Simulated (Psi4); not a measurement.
**Single-point calculation of C$_{2}$H$_{3}$ClSi**

- system: C$_{2}$H$_{3}$ClSi, SMILES ClC1=C[SiH2]1
- method: FNO-CCSD(T)/cc-pVDZ, RHF (Psi4 1.11)

The geometry comes from this level: PBE0-D4/def2-TZVP.

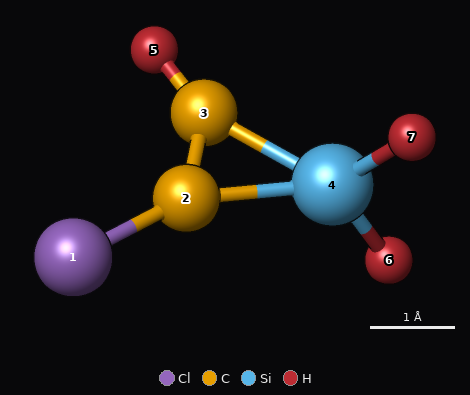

*The structure as given in the input (ball-and-stick view, seen at a tilt; atoms are numbered from 1 in the order of the input).*

Bond lengths as drawn: C–C 1.33 Å, C–Cl 1.70 Å, C–H 1.08 Å, C–Si 1.80 to 1.82 Å and H–Si 1.48 Å.

Input (run.py):
```python
import psi4

psi4.set_memory(1600000000)
psi4.set_num_threads(1)
psi4.set_output_file('run.log', False)

molecule = psi4.geometry("""
Cl    -1.169200    -2.293300     0.411500
C     -0.358000    -0.819900     0.163200
C      0.836800    -0.330000     0.466700
Si    -0.185900     0.871600    -0.438900
H      1.727500    -0.673800     0.975600
H     -0.837800     2.011300     0.248800
H      0.047800     1.166200    -1.872600
units angstrom
symmetry c1
""")

psi4.set_options({
    'basis': 'cc-pVDZ',
    'puream': True,
    'scf_type': 'pk',
    'num_frozen_docc': 12,
    'occ_tolerance': 1e-05,
})

result = psi4.energy("fno-ccsd(t)")
print(f'total energy {result:.8f} hartree = {result * 27.211386:.5f} eV')
```

Launch command:
```bash
python run.py
```

What the program printed:
```
h
    h
    h

    -----------------------------------------------------------------------

    Memory:     1.5 GiB
    Threads:    1
                ecpint, einsums, f̶o̶r̶t̶e̶, gauxc, gcp, g̶d̶m̶a̶, geometric, g̶p̶u̶_̶d̶f̶c̶c̶,
                i̶n̶t̶e̶g̶r̶a̶t̶o̶r̶x̶x̶, i̶p̶i̶, libefp, m̶d̶i̶, m̶p̶2̶d̶, m̶r̶c̶c̶, ooo,
                o̶p̶e̶n̶f̶e̶r̶m̶i̶o̶n̶p̶s̶i̶4̶, pcmsolver, p̶s̶i̶4̶f̶o̶c̶k̶c̶i̶, p̶s̶i̶x̶a̶s̶,
                p̶y̶e̶i̶n̶s̶u̶m̶s̶, r̶e̶s̶p̶, s̶i̶m̶i̶n̶t̶, s̶n̶s̶m̶p̶2̶,
                v̶2̶r̶d̶m̶_̶c̶a̶s̶s̶c̶f̶

   => Loading Basis Set <=

    Name: CC-PVDZ
    Role: ORBITAL
    Keyword: BASIS

         ---------------------------------------------------------
                                   SCF
                              RHF Reference
                        1 Threads,   1525 MiB Core
         ---------------------------------------------------------

  ==> Geometry <==

    Molecular point group: c1
    Full point group: C1

    Geometry (in Angstrom), charge = 0, multiplicity = 1:

       Center              X                  Y                   Z               Mass
    ------------   -----------------  -----------------  -----------------  -----------------
         CL          -0.731316441538    -1.547657617312     0.311286458102    34.968852682000
         C            0.079883558462    -0.074257617312     0.062986458102    12.000000000000
         C            1.274683558462     0.415642382688     0.366486458102    12.000000000000
         SI           0.251983558462     1.617242382688    -0.539113541898    27.976926534650
         H            2.165383558462     0.071842382688     0.875386458102     1.007825032230
         H           -0.399916441538     2.756942382688     0.148586458102     1.007825032230
         H            0.485683558462     1.911842382688    -1.972813541898     1.007825032230

  Running in c1 symmetry.

  Rotational constants: A =      0.53782  B =      0.08216  C =      0.07314 [cm^-1]
  Rotational constants: A =  16123.40411  B =   2463.19322  C =   2192.80981 [MHz]
  Nuclear repulsion =  179.922318629891919

  Charge       = 0
  Multiplicity = 1
  Electrons    = 46
  Nalpha       = 23
  Nbeta        = 23

  ==> Algorithm <==

  SCF Algorithm Type is PK.
  DIIS enabled.
  MOM disabled.
  Fractional occupation disabled.
  Guess Type is SAD.
  Energy threshold   = 1.00e-08
  Density threshold  = 1.00e-08
  Integral threshold = 1.00e-12

  ==> Primary Basis <==

  Basis Set: CC-PVDZ
    Blend: CC-PVDZ
    Number of shells: 37
    Number of basis functions: 79
    Number of Cartesian functions: 83
    Spherical Harmonics?: true
    Max angular momentum: 2

  ==> Integral Setup <==

  Using in-core PK algorithm.
   Calculation information:
      Number of atoms:                   7
      Number of AO shells:              37
      Number of primitives:            159
      Number of atomic orbitals:        83
      Number of basis functions:        79

      Integral cutoff                 1.00e-12
      Number of threads:                 1

  Performing in-core PK
  Using 9988760 doubles for integral storage.
  We computed 241514 shell quartets total.
  Whereas there are 247456 unique shell quartets.

  ==> DiskJK: Disk-Based J/K Matrices <==

    J tasked:                  Yes
    K tasked:                  Yes
    wK tasked:                  No
    Memory [MiB]:             1144
    Schwarz Cutoff:          1E-12

  Minimum eigenvalue in the overlap matrix is 2.4351506936E-03.
  Reciprocal condition number of the overlap matrix is 5.1485840043E-04.
    Using symmetric orthogonalization.

  ==> Pre-Iterations <==

  SCF Guess: Superposition of Atomic Densities via on-the-fly atomic UHF (no occupation information).

   -------------------------
    Irrep   Nso     Nmo
   -------------------------
     A         79      79
   -------------------------
    Total      79      79
   -------------------------

  ==> Iterations <==

                        Total Energy        Delta E     RMS |[F,P]|

   @RHF iter SAD:  -825.52711398900692   -8.25527e+02   0.00000e+00
   @RHF iter   1:  -825.77416243445646   -2.47048e-01   3.79011e-03 ADIIS/DIIS
   @RHF iter   2:  -825.82154034405164   -4.73779e-02   1.96678e-03 ADIIS/DIIS
   @RHF iter   3:  -825.83500440549426   -1.34641e-02   4.01201e-04 ADIIS/DIIS
   @RHF iter   4:  -825.83615870903714   -1.15430e-03   1.41285e-04 ADIIS/DIIS
   @RHF iter   5:  -825.83626786522234   -1.09156e-04   4.52957e-05 DIIS
   @RHF iter   6:  -825.83628592373452   -1.80585e-05   2.03201e-05 DIIS
   @RHF iter   7:  -825.83628963400452   -3.71027e-06   5.18430e-06 DIIS
   @RHF iter   8:  -825.83629002263001   -3.88625e-07   1.56845e-06 DIIS
   @RHF iter   9:  -825.83629006036097   -3.77310e-08   4.73745e-07 DIIS
   @RHF iter  10:  -825.83629006395745   -3.59648e-09   1.04691e-07 DIIS
   @RHF iter  11:  -825.83629006410558   -1.48134e-10   2.35697e-08 DIIS
   @RHF iter  12:  -825.83629006411240   -6.82121e-12   6.79929e-09 DIIS
  Energy and wave function converged.

  ==> Post-Iterations <==

    Orbital Energies [Eh]
    ---------------------

    Doubly Occupied:

       1A   -104.841547     2A    -68.809337     3A    -11.296273
       4A    -11.251563     5A    -10.568393     6A     -8.036137
       7A     -8.032545     8A     -8.032329     9A     -6.156260
      10A     -4.263455    11A     -4.262656    12A     -4.261630
      13A     -1.165100    14A     -1.055400    15A     -0.745716
      16A     -0.696770    17A     -0.628497    18A     -0.536700
      19A     -0.536659    20A     -0.490025    21A     -0.435702
      22A     -0.388662    23A     -0.377695

    Virtual:

      24A      0.114097    25A      0.146090    26A      0.180051
      27A      0.195385    28A      0.210583    29A      0.257055
      30A      0.259424    31A      0.371689    32A      0.399596
      33A      0.407101    34A      0.476861    35A      0.538837
      36A      0.543515    37A      0.553053    38A      0.601214
      39A      0.630808    40A      0.651135    41A      0.716703
      42A      0.764661    43A      0.765569    44A      0.777121
      45A      0.790049    46A      0.816993    47A      0.821758
      48A      0.860933    49A      0.951867    50A      0.970777
      51A      0.986919    52A      1.025535    53A      1.054365
      54A      1.134292    55A      1.136814    56A      1.170777
      57A      1.215831    58A      1.270541    59A      1.294918
      60A      1.313350    61A      1.373774    62A      1.480001
      63A      1.596751    64A      1.660841    65A      1.672919
      66A      1.711867    67A      1.756319    68A      1.849164
      69A      1.925480    70A      1.946501    71A      2.011224
      72A      2.143537    73A      2.170030    74A      2.267465
      75A      2.315512    76A      2.346097    77A      2.446779
      78A      2.557290    79A      3.069892

    Final Occupation by Irrep:
              A
    DOCC [    23 ]
    NA   [    23 ]
    NB   [    23 ]

  @RHF Final Energy:  -825.83629006411240

   => Energetics <=

    Nuclear Repulsion Energy =            179.9223186298919188
    One-Electron Energy =               -1497.7791157135816320
    Two-Electron Energy =                 492.0205070195774510
    Total Energy =                       -825.8362900641122906

Computation Completed

Properties will be evaluated at   0.000000,   0.000000,   0.000000 [a0]

Properties computed using the SCF density matrix

 Multipole Moments:

 ------------------------------------------------------------------------------------
     Multipole            Electronic (a.u.)      Nuclear  (a.u.)        Total (a.u.)
 ------------------------------------------------------------------------------------

 L = 1.  Multiply by 2.5417464519 to convert [e a0] to [Debye]
 Dipole X            :         -2.4490217            2.7853499            0.3363282
 Dipole Y            :         -5.3397857            5.8962282            0.5564426
 Dipole Z            :          1.1049686           -1.1862244           -0.0812558
 Magnitude           :                                                    0.6552461

 ------------------------------------------------------------------------------------

	total time  =         10 seconds =       0.17 minutes
 MINTS: Wrapper to libmints.

   Calculation information:
      Number of threads:                 1
      Number of atoms:                   7
      Number of AO shells:              37
      Number of SO shells:              37
      Number of primitives:            159
      Number of atomic orbitals:        83
      Number of basis functions:        79

      Number of irreps:                  1
      Integral cutoff                 1.00e-12
      Number of functions per irrep: [  79 ]

 OEINTS: Overlap, kinetic, potential, dipole, and quadrupole integrals
         stored in file 35.

      Computing two-electron integrals...done
      Computed 4790248 non-zero two-electron integrals.
        Stored in file 33.

        *******************************************************
        *                                                     *
        *               Frozen Natural Orbitals               *
        *                                                     *
        *******************************************************

        ==> Transform (OV|OV) integrals <==

	Presorting SO-basis two-electron integrals.
	Sorting File: SO Ints (nn|nn) nbuckets = 1
	Constructing frozen core operators
	Starting first half-transformation.
	Sorting half-transformed integrals.
	First half integral transformation complete.
	Starting second half-transformation.
	Two-electron integral transformation complete.

        ==> Build MP2 amplitudes, OPDM, and NOs <==

        OS MP2 correlation energy:            -0.366869510287
        SS MP2 correlation energy:            -0.122371940531
        MP2 correlation energy:               -0.489241450818
      * MP2 total energy:                   -826.325531514931

        Cutoff for significant NO occupancy: 1.000e-05

        No. virtuals per irrep (original):  [  56 ]
        No. virtuals per irrep (truncated): [  56 ]

        Retaining 56 of 56 virtual orbitals.

	total time  =          1 seconds =       0.02 minutes

        ==> Transform all two-electron integrals <==

	Presorting SO-basis two-electron integrals.
	Sorting File: SO Ints (nn|nn) nbuckets = 1
	Constructing frozen core operators
	Starting first half-transformation.
	Sorting half-transformed integrals.
	First half integral transformation complete.
	Starting second half-transformation.
	Two-electron integral transformation complete.

	total time  =          2 seconds =       0.03 minutes

        **********************************************************
        *                                                        *
        *                   CCSD Integral Sort                   *
        *                                                        *
        **********************************************************

        CC integral sort will use                    116.60 mb

        Number of (ab|cd) temporary files:                2
        Number of (ab|ci) temporary files:                3
        Starting temporary file number:                 270

        Initial sort........done.

        Sort (IJ|KL)........done.
        Sort (IJ|KA) 1/2....done.
        Sort (IJ|KA) 2/2....done.
        Sort (IA|JB)........done.
        Sort (IJ|AB)........done.
        Sort (IA|BC) 1/3....done.
        Sort (IA|BC) 2/3....done.
        Sort (IA|BC) 3/3....done.
        Sort (AB|CD) 1/2....done.
        Sort (AB|CD) 2/2....done.

	total time  =          1 seconds =       0.02 minutes

        *****************************************************
        *                                                   *
        *                       CCSD                        *
        *                                                   *
        *****************************************************

  ==> Input parameters <==

        Freeze core orbitals?                 yes
        Use frozen natural orbitals?          yes
        r_convergence:                  1.000e-07
        e_convergence:                  1.000e-06
        Number of DIIS vectors:                 8
        Number of frozen core orbitals:        12
        Number of active occupied orbitals:    11
        Number of active virtual orbitals:     56
        Number of frozen virtual orbitals:      0

  ==> Memory <==

        available memory =                           1525.88 mb
        minimum memory requirements for CCSD =          8.75 mb
        (T) algorithm:                                  6.41 mb (low-memory)
        memory requirements for CCSD(T) =               6.41 mb

  ==> Define tiling <==

        v(ab,cd) diagrams will be evaluated in   1 blocks.
        v(ab,ci) diagrams will be evaluated in   1 blocks over ov2.
        v(ab,ci) diagrams will be evaluated in   1 blocks over ov.

  Allocate cpu memory (    28.19 mb).....done.
  Initialize cpu memory..................done.

  ==> MP4(SDQ) <==

        1st-order doubles amplitudes...............done.
        MP2 energy.................................done.
        MP3 energy.................................done.
        2nd-order singles and doubles amplitudes...done.
        MP4(SD)....................................done.
        MP4(Q).....................................done.

  Begin singles and doubles coupled cluster iterations

   Iter  DIIS          Energy       d(Energy)          |d(T)|     time
      0   0 1   -0.5240302120   -0.5240302120    0.0207763913        1
      1   1 1   -0.5260806617   -0.0020504498    0.0096932876        0
      2   2 1   -0.5277291574   -0.0016484957    0.0048791408        0
      3   3 1   -0.5278719590   -0.0001428015    0.0016281797        0
      4   4 1   -0.5277906771    0.0000812818    0.0005000692        1
      5   5 1   -0.5277880586    0.0000026185    0.0001279210        0
      6   6 1   -0.5277907571   -0.0000026985    0.0000527562        0
      7   7 1   -0.5277916889   -0.0000009318    0.0000165377        0
      8   8 1   -0.5277914222    0.0000002667    0.0000062374        1
      9   8 2   -0.5277912148    0.0000002073    0.0000017952        0
     10   8 3   -0.5277912444   -0.0000000295    0.0000006788        0
     11   8 4   -0.5277912583   -0.0000000139    0.0000002966        0
     12   8 5   -0.5277912620   -0.0000000037    0.0000000904        1

  CCSD iterations converged!

        T1 diagnostic:                         0.012771376198
        D1 diagnostic:                         0.035871443337

        OS MP2 FNO correction:                 0.000000000000
        SS MP2 FNO correction:                 0.000000000000
        MP2 FNO correction:                    0.000000000000

        OS MP2 correlation energy:            -0.366869510287
        SS MP2 correlation energy:            -0.122371940531
        MP2 correlation energy:               -0.489241450818
      * MP2 total energy:                   -826.325531514931

        OS MP2.5 correlation energy:          -0.386196048785
        SS MP2.5 correlation energy:          -0.119021446509
        MP2.5 correlation energy:             -0.505217495295
      * MP2.5 total energy:                 -826.341507559407

        OS MP3 correlation energy:            -0.405522587284
        SS MP3 correlation energy:            -0.115670952487
        MP3 correlation energy:               -0.521193539771
      * MP3 total energy:                   -826.357483603883

        OS MP4(SDQ) correlation energy:       -0.414204218528
        SS MP4(SDQ) correlation energy:       -0.106485456746
        MP4(SDQ) correlation energy:          -0.527547573022
      * MP4(SDQ) total energy:              -826.363837637135

        OS CCSD correlation energy:           -0.416142016112
        SS CCSD correlation energy:           -0.111649245844
        CCSD correlation energy:              -0.527791261955
      * CCSD total energy:                  -826.364081326068

  Total time for CCSD iterations:        1.96 s (user)
                                         0.97 s (system)
                                            4 s (total)

  Time per iteration:                    0.15 s (user)
                                         0.07 s (system)
                                         0.33 s (total)

	total time  =          4 seconds =       0.07 minutes

        ==> Resort (ov|vv) integrals for low-memory (T) computation <==

        *******************************************************
        *                                                     *
        *                      CCSD(T)                        *
        *                                                     *
        *******************************************************

        Using low-memory algorithm.

        num_threads:                      1
        available memory:        1525.88 mb
        memory requirements:        6.41 mb

        Number of abc combinations: 30856

        Computing (T) correction...

        % complete  total time
              10.0         0 s
              20.0         0 s
              30.0         1 s
              40.0         1 s
              50.0         1 s
              60.0         2 s
              70.0         2 s
              80.0         2 s
              90.0         3 s

        (T) energy                            -0.019556554687

        CCSD(T) correlation energy            -0.547347816642
      * CCSD(T) total energy                -826.383637880755

	total time  =          3 seconds =       0.05 minutes
```

Standard output:
```
total energy -826.38363788 hartree = -22487.04415 eV
```

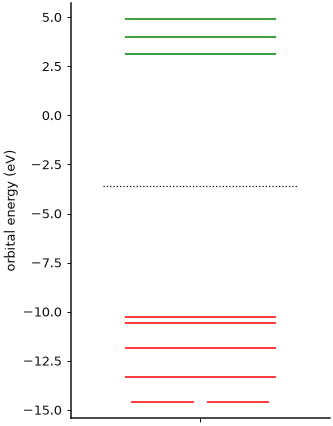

*Orbital energies near the frontier (SCF reference); the dotted line parts filled from empty levels, and levels within 0.02 eV of each other stand side by side.*

Highest filled −10.28 eV, lowest empty 3.10 eV, 13.38 eV apart.

Key numbers:

- outcome: converged
- total energy: −826.383638 hartree
- SCF energy: −825.836290 hartree
- MP2 energy: −826.325532 hartree
- CCSD energy: −826.364081 hartree
- correlation energy: −0.547348 hartree
- (T) correction: −0.019557 hartree
- basis functions: 79
- T1 diagnostic: 0.013
- HOMO of the SCF reference: −10.28 eV
- LUMO of the SCF reference: 3.10 eV
- hardware: 1 thread of Intel Xeon @ 2.50GHz (Skylake/Cascade Lake), 12 GiB of memory available, shared host
- wall time: 29 s
- peak memory: 0.49 GiB
